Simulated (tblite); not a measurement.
# Geometry relaxation of C$_{3}$H$_{8}$N$_{3}$PSi (part 1 of 3)

- system: C$_{3}$H$_{8}$N$_{3}$PSi
- method: GFN2-xTB geometry optimisation, gas phase (tblite 0.8.0)

It belongs to a series of runs on one base structure; here: H on Si replaced by CH2CN.

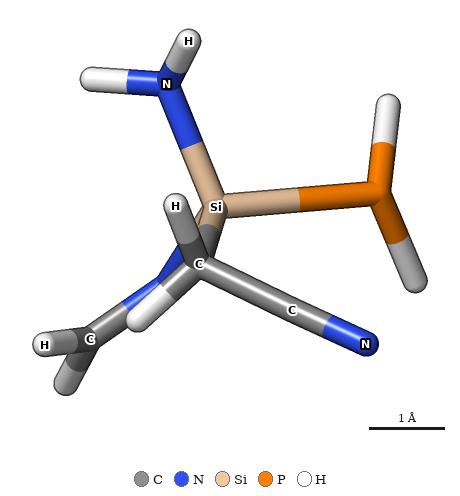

**Figure 1.** The input geometry (stick view, seen at a tilt).

## Input file
```
{"job": {"kind": "relax", "xc": "GFN2-xTB", "basis": "xTB"}, "charge": 0, "multiplicity": 1}
C     -1.428800     2.090300    -0.082700
N     -0.256900     1.686400    -0.322400
Si     0.402500     0.111500     0.190700
N      1.168000     0.162100     1.785200
P      1.998200    -0.394000    -1.263400
C     -0.922000    -1.214500     0.139300
C     -0.780600    -2.059700    -1.053200
N     -0.650400    -2.742200    -1.990500
H     -2.183900     1.521000     0.452200
H     -1.715200     3.078600    -0.439600
H      0.703000     0.757400     2.481900
H      1.445800    -0.771400     2.139100
H      1.733200     0.214300    -2.553700
H      3.228100     0.176700    -0.714000
H     -1.921100    -0.738600     0.180100
H     -0.827500    -1.868900     1.039700
```

The first line tells a small driver script what to run in tblite; the rest is the geometry in Å.

Machine: 1 CPU thread, shared host.

Run as:
```bash
OMP_NUM_THREADS=1 python <driver script> task.json out
```

## Output
```
step      E/eV     max force
  0    -637.42861    2.861
  1    -637.56240    6.888
  2    -637.80041    1.859
  3    -637.90315    1.576
  4    -638.03992    1.103
  5    -638.12964    0.661
  6    -638.14423    0.289
  7    -638.15486    0.341
  8    -638.16377    0.426
  9    -638.17031    0.271
 10    -638.17535    0.163
 11    -638.18064    0.249
 12    -638.18698    0.334
 13    -638.19464    0.274
 14    -638.20331    0.352
 15    -638.21194    0.314
 16    -638.21893    0.280
 17    -638.22482    0.222
 18    -638.23029    0.192
 19    -638.23533    0.211
 20    -638.24032    0.218
 21    -638.24549    0.211
 22    -638.25083    0.235
 23    -638.25622    0.248
 24    -638.26088    0.166
 25    -638.26423    0.132
 26    -638.26694    0.132
 27    -638.26959    0.185
 28    -638.27177    0.170
 29    -638.27386    0.124
 30    -638.27583    0.112
 31    -638.27915    0.191
 32    -638.28207    0.230
 33    -638.28701    0.196
 34    -638.29110    0.166
 35    -638.29450    0.338
 36    -638.29829    0.334
 37    -638.30397    0.339
 38    -638.31205    0.708
 39    -638.32108    0.217
 40    -638.33036    0.242
 41    -638.32767    1.082
 42    -638.34423    0.321
 43    -638.34949    0.187
 44    -638.35437    0.388
 45    -638.35761    0.263
 46    -638.36321    0.158
 47    -638.36549    0.154
 48    -638.37193    0.218
 49    -638.37488    0.187
 50    -638.37674    0.121
 51    -638.37755    0.067
 52    -638.37816    0.076
 53    -638.37898    0.098
 54    -638.38044    0.155
 55    -638.38289    0.223
 56    -638.38549    0.177
 57    -638.38744    0.109
 58    -638.38862    0.080
 59    -638.38983    0.102
 60    -638.39133    0.165
 61    -638.39353    0.146
 62    -638.39559    0.127
 63    -638.39759    0.124
 64    -638.40011    0.173
 65    -638.40340    0.231
 66    -638.40550    0.258
 67    -638.40805    0.087
 68    -638.40884    0.063
 69    -638.40958    0.084
 70    -638.41006    0.064
 71    -638.41073    0.065
 72    -638.41135    0.066
 73    -638.41207    0.097
 74    -638.41292    0.104
 75    -638.41392    0.121
 76    -638.41510    0.162
 77    -638.41631    0.134
 78    -638.41749    0.091
 79    -638.41851    0.054
 80    -638.41894    0.067
 81    -638.41933    0.052
 82    -638.41985    0.058
 83    -638.42041    0.054
 84    -638.42088    0.071
 85    -638.42152    0.096
 86    -638.42240    0.139
 87    -638.42369    0.124
 88    -638.42512    0.218
 89    -638.42698    0.120
 90    -638.42831    0.115
 91    -638.42984    0.080
 92    -638.43063    0.062
 93    -638.43171    0.124
 94    -638.43263    0.130
 95    -638.43423    0.149
 96    -638.43686    0.159
 97    -638.43883    0.087
 98    -638.44032    0.148
 99    -638.44168    0.099
100    -638.44299    0.101
101    -638.44433    0.144
102    -638.44528    0.121
103    -638.44602    0.158
104    -638.44725    0.157
105    -638.44874    0.140
106    -638.45092    0.168
107    -638.45262    0.127
108    -638.45444    0.208
109    -638.45645    0.135
110    -638.45920    0.103
111    -638.46131    0.166
112    -638.46322    0.161
113    -638.46523    0.072
114    -638.46660    0.062
115    -638.46753    0.066
116    -638.46816    0.071
117    -638.46871    0.059
118    -638.46927    0.091
119    -638.46984    0.083
120    -638.47033    0.096
121    -638.47087    0.070
122    -638.47155    0.060
123    -638.47241    0.065
124    -638.47329    0.081
125    -638.47421    0.094
126    -638.47335    0.381
127    -638.47577    0.108
128    -638.47649    0.099
129    -638.47775    0.270
130    -638.47869    0.096
131    -638.47908    0.086
132    -638.47977    0.111
133    -638.48016    0.055
134    -638.48044    0.076
135    -638.48069    0.089
136    -638.48092    0.043
137    -638.48112    0.045
138    -638.48135    0.052
139    -638.48162    0.070
140    -638.48197    0.063
141    -638.48244    0.050
142    -638.48306    0.059
143    -638.48381    0.097
144    -638.48445    0.096
145    -638.48478    0.075
146    -638.48494    0.058
147    -638.48506    0.038
148    -638.48525    0.034
149    -638.48550    0.043
150    -638.48580    0.052
151    -638.48606    0.063
152    -638.48632    0.069
153    -638.48647    0.042
154    -638.48658    0.032
155    -638.48663    0.033
156    -638.48671    0.031
157    -638.48678    0.025
158    -638.48689    0.022
159    -638.48703    0.035
160    -638.48726    0.054
161    -638.48761    0.058
162    -638.48804    0.048
163    -638.48825    0.077
164    -638.48846    0.094
165    -638.48870    0.038
166    -638.48877    0.012
167    -638.48882    0.016
168    -638.48885    0.013
169    -638.48887    0.014
170    -638.48890    0.017
171    -638.48892    0.013
172    -638.48894    0.014
173    -638.48896    0.011
174    -638.48897    0.009
```

## Trajectory as extended XYZ (Å, eV, eV/Å), 30 of the 175 frames kept, from step=0 to step=174
```
16
Properties=species:S:1:pos:R:3:forces:R:3 step=0 energy=-637.42861
C    -1.4288    2.0903   -0.0827    0.9640   0.0300  -0.4200
N    -0.2569    1.6864   -0.3224   -0.6700  -0.3300   0.9000
Si    0.4025    0.1115    0.1907    1.2190   1.7970   0.0980
N     1.1680    0.1621    1.7852   -0.6370  -0.2880  -0.3240
P     1.9982   -0.3940   -1.2634    1.0860  -1.0200  -0.5460
C    -0.9220   -1.2145    0.1393   -0.7390  -1.5740  -0.3270
C    -0.7806   -2.0597   -1.0532   -0.0130  -0.8720  -1.0690
N    -0.6504   -2.7422   -1.9905   -0.3380   1.7070   2.2710
H    -2.1839    1.5210    0.4522   -0.2110   0.0000   0.0930
H    -1.7152    3.0786   -0.4396   -0.0380  -0.1390   0.0200
H     0.7030    0.7574    2.4819    0.5060  -0.7120  -0.3350
H     1.4458   -0.7714    2.1391   -0.3190   1.1450  -0.0870
H     1.7332    0.2143   -2.5537    0.3630   0.2210   1.3940
H     3.2281    0.1767   -0.7140   -1.3880   0.1850  -0.7720
H    -1.9211   -0.7386    0.1801    0.3760  -0.4380  -0.2200
H    -0.8275   -1.8689    1.0397   -0.1600   0.2880  -0.6760
16
Properties=species:S:1:pos:R:3:forces:R:3 step=6 energy=-638.14423
C    -1.4221    2.0896   -0.0791    0.1050   0.0310   0.0710
N    -0.2493    1.6910   -0.2431    0.1550  -0.0810   0.0070
Si    0.4794    0.1434    0.1299   -0.2220  -0.0800   0.1660
N     1.1200    0.1688    1.7396    0.0960  -0.0050   0.0730
P     2.0685   -0.5725   -1.2995   -0.0550  -0.0810   0.0560
C    -0.9113   -1.2266    0.1327   -0.1600  -0.2250  -0.0580
C    -0.8098   -2.0572   -1.0201    0.1310   0.0990   0.0130
N    -0.6594   -2.7006   -1.9541   -0.0580  -0.1050  -0.1600
H    -2.2050    1.5358    0.4472   -0.0830  -0.0410  -0.0710
H    -1.7108    3.0709   -0.4499    0.0730  -0.0300   0.0190
H     0.7327    0.7254    2.4820   -0.1000   0.1940  -0.1450
H     1.4385   -0.7009    2.1364    0.1400  -0.0190  -0.1470
H     1.7891    0.2649   -2.3702   -0.0420   0.0320   0.1530
H     3.0778    0.2384   -0.8151   -0.0760   0.1050  -0.0080
H    -1.9075   -0.7837    0.1450    0.0090   0.1080  -0.0030
H    -0.8384   -1.8778    1.0068    0.0880   0.1000   0.0320
16
Properties=species:S:1:pos:R:3:forces:R:3 step=12 energy=-638.18698
C    -1.3988    2.0837   -0.0671    0.1680   0.0110  -0.1090
N    -0.2276    1.6714   -0.2165   -0.0480   0.0510   0.0390
Si    0.4582    0.1112    0.1498   -0.0530   0.0430  -0.1050
N     1.1332    0.1810    1.7332    0.0580   0.0130  -0.0060
P     2.0526   -0.5833   -1.2666    0.0230  -0.1040  -0.0850
C    -0.9282   -1.2481    0.1226    0.0340  -0.1250  -0.0350
C    -0.8001   -2.0686   -1.0412   -0.1320   0.1390   0.2730
N    -0.6741   -2.7079   -1.9815    0.0150  -0.0620  -0.1250
H    -2.2075    1.5307    0.4121   -0.1110  -0.1120   0.0140
H    -1.6717    3.0666   -0.4377    0.0850   0.0810   0.0330
H     0.7173    0.7622    2.4398    0.0270  -0.0320   0.0570
H     1.4874   -0.6822    2.1123    0.0770   0.1240   0.0980
H     1.7608    0.2718   -2.3093   -0.1450  -0.0010  -0.0390
H     3.0324    0.2665   -0.8125    0.0690   0.1020   0.1600
H    -1.9126   -0.7756    0.1349    0.0310  -0.1110  -0.0330
H    -0.8289   -1.8704    1.0164   -0.0970  -0.0150  -0.1360
16
Properties=species:S:1:pos:R:3:forces:R:3 step=18 energy=-638.23029
C    -1.3673    2.0785   -0.0748    0.0500   0.0080   0.0080
N    -0.1957    1.6557   -0.1727   -0.0330  -0.1310   0.0020
Si    0.4438    0.0679    0.1547    0.1460   0.0020  -0.0020
N     1.1635    0.2149    1.7139   -0.0540   0.0000   0.0430
P     2.0664   -0.5869   -1.2521   -0.0860   0.0960   0.0690
C    -0.9461   -1.2865    0.1086    0.0040   0.0400   0.0460
C    -0.8306   -2.0972   -1.0562    0.0460   0.0080  -0.0440
N    -0.7011   -2.7071   -2.0164   -0.0280  -0.0430  -0.0180
H    -2.2162    1.5039    0.3237    0.0550   0.1000  -0.1540
H    -1.5744    3.0966   -0.3916   -0.0700   0.0070   0.0730
H     0.7166    0.7880    2.4085    0.0170  -0.0030   0.0800
H     1.6032   -0.5879    2.1317    0.0570   0.0490  -0.0100
H     1.6459    0.2660   -2.2582    0.1140  -0.0140  -0.0230
H     2.9769    0.3232   -0.7360   -0.0750  -0.0050  -0.1210
H    -1.9265   -0.8140    0.1071   -0.0910   0.0150   0.0220
H    -0.8659   -1.9063    0.9984   -0.0510  -0.1290   0.0290
16
Properties=species:S:1:pos:R:3:forces:R:3 step=24 energy=-638.26088
C    -1.3250    2.0823   -0.0910   -0.1660  -0.0090  -0.0070
N    -0.1718    1.6113   -0.1404    0.0290   0.1450   0.0580
Si    0.4420    0.0213    0.1886   -0.1250   0.0120   0.0860
N     1.1676    0.2401    1.7342   -0.0520  -0.0300   0.0230
P     2.0542   -0.5748   -1.2348    0.0730  -0.0120  -0.0270
C    -0.9659   -1.3244    0.1111   -0.0300  -0.0030   0.0240
C    -0.8436   -2.1069   -1.0748   -0.0130  -0.0800  -0.0990
N    -0.7381   -2.7174   -2.0382    0.0140   0.0430   0.0360
H    -2.2233    1.5139    0.1717   -0.0480  -0.0530  -0.0400
H    -1.5060    3.1315   -0.3114    0.1500  -0.0060  -0.0280
H     0.7233    0.8062    2.4356   -0.0150  -0.0230   0.0310
H     1.7387   -0.4769    2.1452    0.0330  -0.0080  -0.0270
H     1.6102    0.2579   -2.2442    0.0180  -0.0140  -0.0490
H     2.9105    0.3877   -0.7338    0.0380  -0.0060  -0.0690
H    -1.9503   -0.8514    0.0995    0.0460   0.0550   0.0340
H    -0.9301   -1.9914    0.9713    0.0470  -0.0110   0.0540
16
Properties=species:S:1:pos:R:3:forces:R:3 step=30 energy=-638.27583
C    -1.3364    2.0854   -0.1005    0.0520   0.0290   0.0030
N    -0.1779    1.6223   -0.1027   -0.0150  -0.0420   0.0640
Si    0.4289    0.0263    0.2044   -0.0160  -0.0660   0.0170
N     1.1407    0.2255    1.7570   -0.0210  -0.0370   0.0060
P     2.0482   -0.5660   -1.2309    0.0130  -0.0300  -0.0130
C    -0.9711   -1.3387    0.1189    0.0420   0.0220  -0.0180
C    -0.8534   -2.1119   -1.0780   -0.0070   0.0370   0.0610
N    -0.7396   -2.7160   -2.0444   -0.0040   0.0390   0.0220
H    -2.2450    1.5081    0.1063   -0.0020   0.0620  -0.0880
H    -1.4654    3.1446   -0.3007   -0.1040   0.0090  -0.0140
H     0.7222    0.7943    2.4718   -0.0160  -0.0430  -0.0140
H     1.7787   -0.4503    2.1361    0.0220  -0.0110  -0.0180
H     1.6269    0.2443   -2.2684   -0.0640  -0.0310  -0.0120
H     2.9162    0.4034   -0.7724    0.0420   0.0230   0.0260
H    -1.9465   -0.8449    0.1176    0.0410  -0.0560   0.0240
H    -0.9341   -2.0177    0.9745    0.0350   0.0950  -0.0470
16
Properties=species:S:1:pos:R:3:forces:R:3 step=36 energy=-638.29829
C    -1.3386    2.1042   -0.1248    0.1300   0.0940  -0.0770
N    -0.1986    1.6196    0.0307   -0.0550  -0.0020  -0.1080
Si    0.4174    0.0119    0.2422    0.1990   0.2030  -0.1750
N     1.0887    0.1394    1.8130   -0.1190  -0.0670  -0.0220
P     2.0561   -0.5531   -1.2194   -0.1870  -0.0030   0.1130
C    -0.9620   -1.3467    0.1306    0.0050  -0.0840   0.0320
C    -0.8658   -2.1064   -1.0739    0.0210   0.1490   0.1760
N    -0.7559   -2.6865   -2.0536   -0.0040  -0.0840  -0.1500
H    -2.2783    1.5517   -0.1285   -0.0780  -0.1730  -0.0360
H    -1.4395    3.1751   -0.2768    0.0290   0.0520   0.0510
H     0.7059    0.7347    2.5239    0.0730  -0.0420   0.0090
H     1.8917   -0.3795    2.1012    0.1310  -0.0540   0.1010
H     1.5833    0.1810   -2.2971   -0.0110  -0.0180   0.0980
H     2.9251    0.4492   -0.8273   -0.0700   0.0480   0.0020
H    -1.9360   -0.8623    0.1663   -0.1000   0.0230  -0.0260
H    -0.9012   -2.0232    0.9821    0.0380  -0.0430   0.0130
16
Properties=species:S:1:pos:R:3:forces:R:3 step=42 energy=-638.34423
C    -1.3421    2.1264   -0.1864    0.0980   0.0130   0.1140
N    -0.2306    1.6327    0.0999    0.0730  -0.0150  -0.0740
Si    0.4228    0.0354    0.2721   -0.0070   0.0190   0.0320
N     1.0567   -0.0132    1.8750   -0.3180  -0.0060  -0.0420
P     2.0389   -0.5458   -1.1786   -0.0370   0.0100  -0.0220
C    -0.9411   -1.3383    0.1517   -0.0460  -0.0290   0.0260
C    -0.8573   -2.0759   -1.0649    0.0240   0.0130   0.0580
N    -0.7819   -2.6456   -2.0553    0.0210  -0.0030  -0.0670
H    -2.2704    1.5872   -0.3761   -0.0040  -0.2370  -0.0750
H    -1.4362    3.2044   -0.2252    0.0340   0.1780  -0.0220
H     0.7154    0.6506    2.5475    0.0890   0.0080   0.0520
H     1.9901   -0.3099    2.0812    0.1340   0.0140  -0.0600
H     1.5119    0.1107   -2.2790    0.0090  -0.0150   0.0540
H     2.8905    0.5014   -0.8715   -0.0650   0.0460  -0.0010
H    -1.9337   -0.8909    0.2041   -0.0220   0.0620   0.0330
H    -0.8406   -2.0205    0.9943    0.0160  -0.0580  -0.0070
```

Timing: the GFN2-xTB geometry optimisation behind this (16 atoms in its input) took 1.5 s (wall time) on one thread of Arm Neoverse V1, with a peak memory of 0.18 GiB. The machine was shared with other jobs, which can slow a run.
